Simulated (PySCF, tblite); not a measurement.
# C₆H₉B: geometry, infrared bands and NMR shifts

Aim: predict the infrared bands and NMR shifts of C₆H₉B (`C#C/C=C\B(C)C`).

Computed with tblite 0.8.0 and PySCF 2.14.0, with density-fitted response routines of our own, on a single molecule in the gas phase. Atoms are numbered from 0 throughout.

### 1 The molecule as given

16 atoms, charge 0, multiplicity 1; geometry from: force field or distance geometry start.

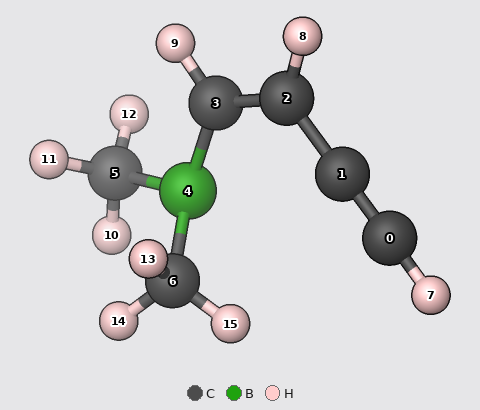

The starting geometry (carbon dark grey, boron green, hydrogen pink), atoms numbered.

### 2 Optimising the geometry with GFN2-xTB

Job settings and geometry (Å):

```
{"job": {"kind": "relax", "xc": "GFN2-xTB", "basis": "xTB"}, "charge": 0, "multiplicity": 1}
C      2.383100    -1.880200    -0.139800
C      2.142200    -0.742000     0.207800
C      1.883500     0.587500     0.668100
C      0.672500     1.101900     0.534700
B     -0.533800     0.291100    -0.078400
C     -1.780700     1.241800    -0.465800
C     -0.982600    -1.108900     0.501800
H      2.575800    -2.881300    -0.466800
H      2.677700     1.186500     1.108700
H      0.529400     2.119400     0.909100
H     -2.458800     0.616600    -1.079000
H     -2.302000     1.566500     0.480600
H     -1.470800     2.169000    -0.946700
H     -0.727400    -1.036900     1.588400
H     -2.092500    -1.248300     0.414200
H     -0.523200    -1.973700     0.019100
```

The run is started by

```
OMP_NUM_THREADS=1 python probes_run.py task.json out
```

This one command runs all jobs of the session in turn.

The program printed:

```text
step      E/eV     max force
  0    -504.14923    2.524
  1    -504.31400    1.783
  2    -504.39241    3.885
  3    -504.49996    1.549
  4    -504.53783    0.434
  5    -504.56068    0.391
  6    -504.59902    0.603
  7    -504.61873    0.539
  8    -504.64291    0.327
  9    -504.65595    0.288
 10    -504.66845    0.286
 11    -504.68009    0.391
 12    -504.69182    0.357
 13    -504.70100    0.267
 14    -504.70878    0.206
 15    -504.71690    0.237
 16    -504.72577    0.263
 17    -504.73326    0.201
 18    -504.73810    0.130
 19    -504.74092    0.116
 20    -504.74325    0.142
 21    -504.74542    0.109
 22    -504.74692    0.076
 23    -504.74793    0.076
 24    -504.74887    0.077
 25    -504.74986    0.081
 26    -504.75067    0.068
 27    -504.75121    0.057
 28    -504.75165    0.045
 29    -504.75211    0.052
 30    -504.75257    0.049
 31    -504.75295    0.052
 32    -504.75325    0.045
 33    -504.75354    0.049
 34    -504.75388    0.049
 35    -504.75421    0.043
 36    -504.75445    0.039
 37    -504.75461    0.037
 38    -504.75474    0.029
 39    -504.75489    0.033
 40    -504.75505    0.033
 41    -504.75520    0.029
 42    -504.75531    0.026
 43    -504.75539    0.024
 44    -504.75549    0.023
 45    -504.75559    0.027
 46    -504.75568    0.030
 47    -504.75577    0.030
 48    -504.75590    0.034
 49    -504.75610    0.034
 50    -504.75634    0.037
 51    -504.75655    0.036
 52    -504.75668    0.034
 53    -504.75678    0.028
 54    -504.75690    0.027
 55    -504.75706    0.037
 56    -504.75724    0.039
 57    -504.75742    0.043
 58    -504.75763    0.038
 59    -504.75786    0.035
 60    -504.75802    0.033
 61    -504.75811    0.026
 62    -504.75820    0.023
 63    -504.75830    0.027
 64    -504.75844    0.035
 65    -504.75870    0.049
 66    -504.75911    0.060
 67    -504.75959    0.064
 68    -504.76023    0.058
 69    -504.76113    0.074
 70    -504.76219    0.077
 71    -504.75152    0.521
 72    -504.76282    0.055
 73    -504.76311    0.044
 74    -504.76359    0.084
 75    -504.76383    0.031
 76    -504.76392    0.027
 77    -504.76418    0.023
 78    -504.76423    0.012
 79    -504.76425    0.012
 80    -504.76426    0.009
```

Relaxation path: (not every step is listed)

| step | energy from step 0 (eV) | largest force (eV/Å) |
| --- | --- | --- |
| 0 | 0.0000 | 2.5236 |
| 1 | -0.1648 | 1.7827 |
| 2 | -0.2432 | 3.8849 |
| 3 | -0.3507 | 1.5494 |
| 4 | -0.3886 | 0.4336 |
| 5 | -0.4115 | 0.3911 |
| 6 | -0.4498 | 0.6034 |
| 7 | -0.4695 | 0.5390 |
| 8 | -0.4937 | 0.3270 |
| 14 | -0.5596 | 0.2057 |
| 20 | -0.5940 | 0.1415 |
| 26 | -0.6014 | 0.0683 |
| 32 | -0.6040 | 0.0452 |
| 38 | -0.6055 | 0.0295 |
| 44 | -0.6063 | 0.0230 |
| 50 | -0.6071 | 0.0365 |
| 56 | -0.6080 | 0.0389 |
| 62 | -0.6090 | 0.0233 |
| 68 | -0.6110 | 0.0580 |
| 74 | -0.6144 | 0.0840 |
| 75 | -0.6146 | 0.0312 |
| 76 | -0.6147 | 0.0272 |
| 77 | -0.6150 | 0.0228 |
| 78 | -0.6150 | 0.0124 |
| 79 | -0.6150 | 0.0124 |
| 80 | -0.6150 | 0.0094 |

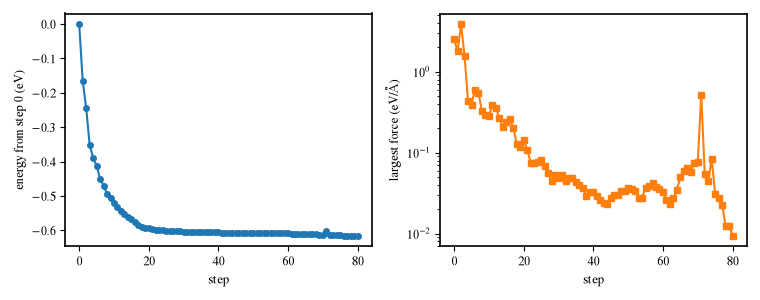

Energy and largest force along the relaxation.

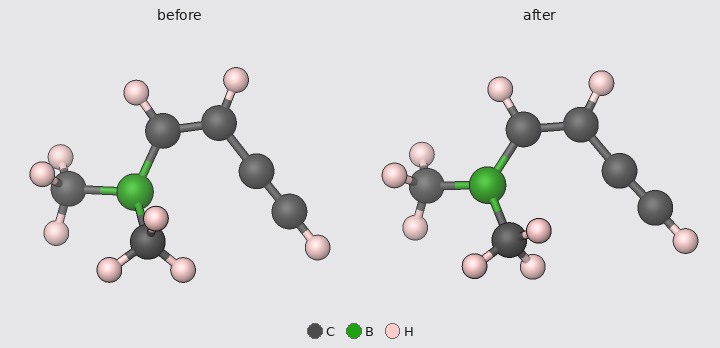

The geometry before (left) and after (right).

Close pairs (by a distance rule), those that changed most:

| bond | before (Å) | after (Å) | change (Å) |
| --- | --- | --- | --- |
| C5–H11 | 1.128 | 1.091 | -0.037 |
| B4–C5 | 1.615 | 1.581 | -0.035 |
| C6–H14 | 1.122 | 1.088 | -0.034 |
| C6–H13 | 1.118 | 1.087 | -0.031 |
| C3–B4 | 1.577 | 1.551 | -0.027 |
| C1–C2 | 1.431 | 1.407 | -0.023 |
| C0–H7 | 1.071 | 1.049 | -0.021 |
| C2–C3 | 1.322 | 1.343 | +0.021 |

The end geometry stands in the next job.

### 3 Vibrational analysis with GFN2-xTB

Job settings and geometry (Å):

```
{"job": {"kind": "ir", "xc": "GFN2-xTB", "basis": "xTB"}, "charge": 0, "multiplicity": 1}
C      2.461049    -1.928777     0.024789
C      2.136208    -0.803235     0.295878
C      1.853250     0.537384     0.616183
C      0.633294     1.099385     0.591481
B     -0.712611     0.422307     0.223510
C     -1.843744     1.309140    -0.433858
C     -0.989677    -1.102326     0.514280
H      2.713034    -2.919739    -0.210319
H      2.734804     1.122186     0.864203
H      0.607584     2.160991     0.821841
H     -2.464713     0.753012    -1.132811
H     -2.512304     1.659712     0.353914
H     -1.470628     2.195688    -0.942608
H     -0.424725    -1.499759     1.353730
H     -2.044031    -1.317731     0.675028
H     -0.684389    -1.679294    -0.359168
```

The program printed:

```text
mode    cm-1     km/mol
  1      35.0      1.31
  2      63.4      0.96
  3     112.7      0.12
  4     117.6      0.80
  5     177.1      1.22
  6     213.0      0.21
  7     283.4      0.09
  8     301.7      1.03
  9     350.8      0.28
 10     455.2      0.94
 11     568.7     11.00
 12     623.5     24.08
 13     666.8     15.67
 14     694.6      1.85
 15     729.3      6.01
 16     770.0      5.68
 17     856.1     80.18
 18     868.5     69.07
 19     879.2     25.63
 20     944.1      8.94
 21     985.2      6.74
 22    1131.7    156.90
 23    1167.8    127.57
 24    1230.2     42.21
 25    1354.7     20.22
 26    1381.8     32.26
 27    1387.6     10.85
 28    1480.5      1.30
 29    1485.9      0.86
 30    1492.9      0.90
 31    1499.6      0.98
 32    1606.6     65.39
 33    2239.1      3.36
 34    2990.3     16.70
 35    2993.3     34.43
 36    2998.6     29.02
 37    3013.4     62.33
 38    3025.3     22.98
 39    3028.4     67.65
 40    3032.7     37.14
 41    3040.4     30.58
 42    3392.6      2.11
```

The strongest bands and the atoms that carry them (share of the mass-weighted mode):

| cm⁻¹ | km/mol | atoms |
| --- | --- | --- |
| 856 | 80.2 | H13 16 %, B4 15 %, H12 11 %, H11 11 % |
| 868 | 69.1 | H10 25 %, H12 17 %, C5 14 %, B4 13 % |
| 1132 | 156.9 | B4 62 %, C5 11 % |
| 1168 | 127.6 | B4 49 %, H8 24 % |
| 1230 | 42.2 | H8 38 %, H9 38 %, B4 17 % |
| 1607 | 65.4 | C2 50 %, C3 46 % |
| 3013 | 62.3 | H9 75 %, H8 15 % |
| 3028 | 67.7 | H12 50 %, H14 41 % |

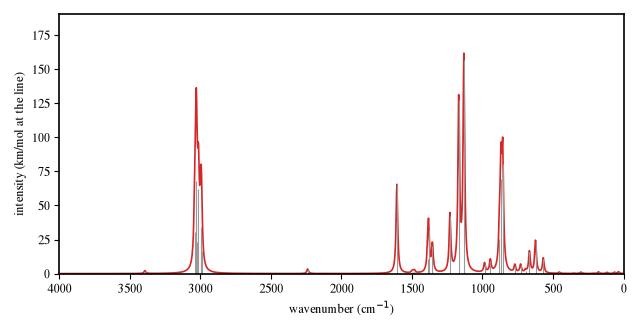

The infrared spectrum from these modes, unscaled. Lines are broadened to a width of 14 cm⁻¹ (Lorentzian).

### 4 NMR shieldings: PBE0/pcSseg-1

Same as in step 3 but for these lines:

```diff
@@ -1,2 +1,2 @@
-{"job": {"kind": "ir", "xc": "GFN2-xTB", "basis": "xTB"}, "charge": 0, "multiplicity": 1}
+{"job": {"kind": "nmr", "xc": "PBE0", "basis": "pcSseg-1"}, "charge": 0, "multiplicity": 1}
 C      2.461049    -1.928777     0.024789
```

Level: GIAO PBE0/pcSseg-1 NMR shielding, non-relativistic, gas phase.

The program printed:

```text
coarse grid: 13184 points
cycle   1  E = -258.3512511862  dE =  7.323e-01  |g| = 5.262e-01  |ddm| = 3.649e+00
cycle   2  E = -258.3418625315  dE =  9.389e-03  |g| = 5.587e-01  |ddm| = 1.065e+00
cycle   3  E = -258.4226209579  dE = -8.076e-02  |g| = 1.055e-01  |ddm| = 5.702e-01
cycle   4  E = -258.4254442865  dE = -2.823e-03  |g| = 3.614e-02  |ddm| = 1.219e-01
cycle   5  E = -258.4257673416  dE = -3.231e-04  |g| = 1.240e-02  |ddm| = 3.702e-02
cycle   6  E = -258.4258025651  dE = -3.522e-05  |g| = 5.379e-03  |ddm| = 1.281e-02
cycle   7  E = -258.4258093298  dE = -6.765e-06  |g| = 1.240e-03  |ddm| = 4.366e-03
final grid: 126808 points
cycle   8  E = -258.4663976818  dE = -3.256e-05  |g| = 8.125e-03  |ddm| = 5.109e-02
cycle   9  E = -258.4663886952  dE =  8.987e-06  |g| = 1.007e-02  |ddm| = 1.471e-02
cycle  10  E = -258.4664126820  dE = -2.399e-05  |g| = 3.080e-03  |ddm| = 8.753e-03
cycle  11  E = -258.4664150661  dE = -2.384e-06  |g| = 2.063e-04  |ddm| = 2.133e-03
cycle  12  E = -258.4664150760  dE = -9.903e-09  |g| = 7.758e-05  |ddm| = 2.594e-04
cycle  13  E = -258.4664150776  dE = -1.621e-09  |g| = 1.537e-05  |ddm| = 8.429e-05
cycle  14  E = -258.4664150777  dE = -4.275e-11  |g| = 8.382e-06  |ddm| = 2.145e-05
converged SCF energy = -258.4664150777

GIAO shielding tensors (ppm)
atom      isotropic    diamagn.    paramagn.     s11        s22        s33       span
  0 C       87.767     260.984    -173.217     37.037     46.428    179.835    142.799
  1 C       97.953     257.684    -159.731     -1.530     -0.103    295.491    297.021
  2 C       54.237     253.072    -198.834    -51.939     56.375    158.275    210.214
  3 C       26.565     258.738    -232.173   -108.598     26.597    161.696    270.294
  4 B       21.288     187.491    -166.203    -49.128     -6.267    119.260    168.388
  5 C      170.890     252.851     -81.962    151.441    175.101    186.127     34.687
  6 C      170.619     253.388     -82.768    150.494    176.308    185.056     34.562
  7 H       28.455      35.019      -6.564     24.815     25.778     34.771      9.956
  8 H       25.153      27.533      -2.379     21.852     25.863     27.745      5.894
  9 H       24.537      31.433      -6.896     20.008     24.803     28.801      8.792
 10 H       30.620      30.927      -0.307     26.976     29.964     34.921      7.945
 11 H       31.047      29.184       1.864     27.225     29.125     36.791      9.565
 12 H       30.795      31.057      -0.262     27.113     29.437     35.834      8.721
 13 H       30.116      32.235      -2.119     25.772     30.122     34.455      8.683
 14 H       30.567      30.989      -0.422     26.579     29.684     35.438      8.859
 15 H       30.707      32.263      -1.556     26.049     30.401     35.671      9.622
```

It took 45 s on 1 thread of Arm Neoverse N1, shared host; peak memory 0.84 GiB.

The references, computed at this level on geometries of the same kind, shield at (ppm): 1H TMS 31.72, 13C TMS 186.9, 11B BF3·OEt2 100.1. Their shielding less the atom's gives the shift. The references are single molecules in the gas phase. Atoms listed in one row are averaged.

| atoms | environment | σ (ppm) | δ (ppm) | δ scaled to CDCl3 |
| --- | --- | --- | --- | --- |
| C3 | alkene CH | 26.6 | 160.4 | 154.6 |
| C2 | alkene CH | 54.2 | 132.7 | 127.6 |
| C0 | terminal alkyne carbon | 87.8 | 99.2 | 94.9 |
| C1 | alkyne carbon | 98.0 | 89.0 | 84.9 |
| C5, C6 | methyl carbon bonded to B | 170.8 | 16.2 | 13.9 |
| H9 | hydrogen on an alkene CH | 24.54 | 7.18 | 6.87 |
| H8 | hydrogen on an alkene CH | 25.15 | 6.56 | 6.29 |
| H7 | hydrogen on a terminal alkyne carbon | 28.45 | 3.26 | 3.18 |
| H10, H11, H12, H13, H14, H15 | hydrogen on a methyl carbon bonded to B | 30.64 | 1.07 | 1.12 |
| B4 | boron bonded to 3 C | 21.3 | 78.8 | – |

The scaled column applies a straight-line fit of computed shieldings to shifts measured in CDCl3 (root-mean-square error 0.16 ppm for H, 1.9 ppm for C).

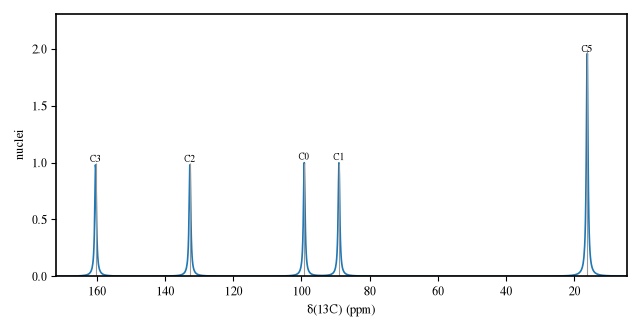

13C lines at the computed shifts, without couplings. Lines are broadened to a width of 0.58 ppm (Lorentzian).

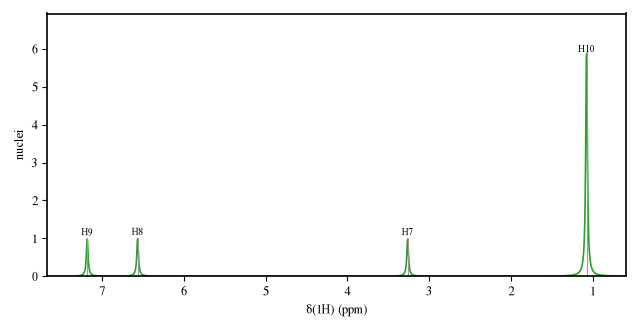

1H lines at the computed shifts, without couplings. Lines are broadened to a width of 0.02 ppm (Lorentzian).

Charges from the same density, by scheme (e):

| atoms | Mulliken | IAO | Hirshfeld | ESP fit |
| --- | --- | --- | --- | --- |
| C0 | -0.33 | -0.23 | -0.09 | -0.40 |
| C1 | 0.23 | -0.02 | -0.03 | 0.00 |
| C2 | -0.12 | -0.12 | -0.02 | 0.02 |
| C3 | -0.32 | -0.25 | -0.10 | -0.57 |
| B4 | 0.48 | 0.32 | 0.20 | 0.88 |
| C5, C6 | -0.51 | -0.57 | -0.20 | -0.80 |

Mulliken charges:

C0 -0.33; C1 0.23; C2 -0.12; C3 -0.32; B4 0.48; C5 -0.51; C6 -0.50; H7 0.05; H8 0.13; H9 0.11; H10 0.13; H11 0.14; H12 0.12; H13 0.13; H14 0.12; H15 0.14

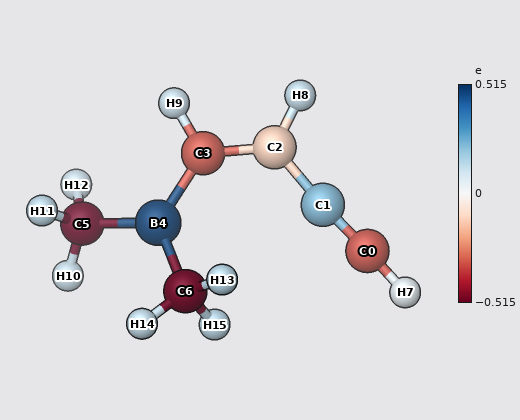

Mulliken charges, as colours on the atoms.

Mayer bond orders: C0–C1 2.41, C1–C2 1.10, C2–C3 1.84, C3–B4 0.97, B4–C5 1.04, B4–C6 1.06.

Orbitals, density, ELF and potential are computed afterwards from the orbital file.

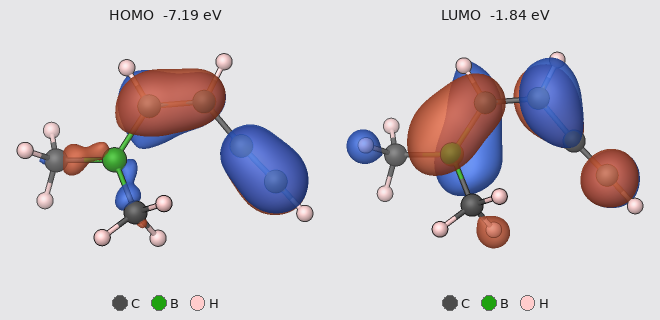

PBE0/pcSseg-1 orbitals near the gap, drawn at the value that encloses 70 % of each; the two colours are the two signs.

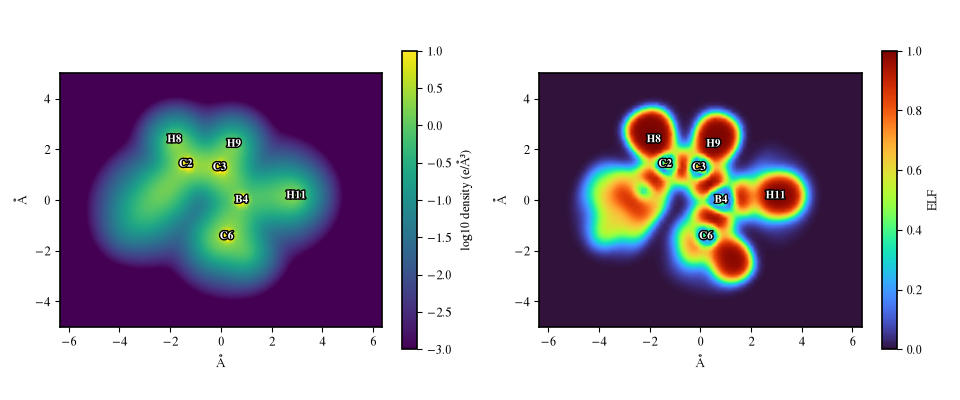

Density (left) and ELF (right) in a plane through or near 7 of the atoms.

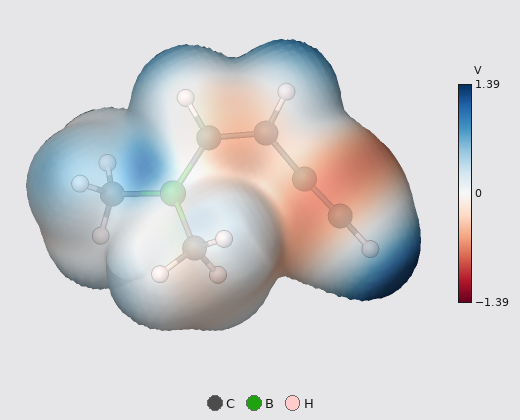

Electrostatic potential on the surface of density 0.002 e/bohr³; red is low, blue high. It runs from -0.69 V near C0 to 1.39 V near H7.

### 5 Summary of results

| quantity | value |
| --- | --- |
| strongest single infrared mode (GFN2-xTB) | 1132 cm⁻¹, 157 km/mol |
| zero-point energy (GFN2-xTB) | 79.6 kcal/mol |
| 13C shifts against TMS (PBE0/pcSseg-1, means over atoms taken as alike) | 160.4, 132.7, 99.2, 89.0, 16.2 ppm |
| 1H shifts against TMS (PBE0/pcSseg-1, means over atoms taken as alike) | 7.18, 6.56, 3.26, 1.07 ppm |
| 11B shifts against BF3·OEt2 (PBE0/pcSseg-1) | 78.8 ppm |
| surface potential, least and greatest | -0.69 V and 1.39 V |

The optimisation took 80 steps and gained 0.615 eV; among the close pairs (by a distance rule), C5–H11 changed most, from 1.128 to 1.091 Å. All 42 modes are real, so the xTB geometry is a minimum. The strongest single mode, at 1132 cm⁻¹, moves mainly B4. GFN2-xTB is a fitted tight-binding method: band positions and strengths are rough. Its intensities can rank the bands wrongly. At PBE0/pcSseg-1: The largest span, 297 ppm, is at C1, where the paramagnetic term is -160 ppm. By nearest atom (PBE0/pcSseg-1), the HOMO sits on C0, C3 about 26 % each; C1, C2 about 15 % each and the LUMO on B4 25 %; C2, C3 about 18 % each.
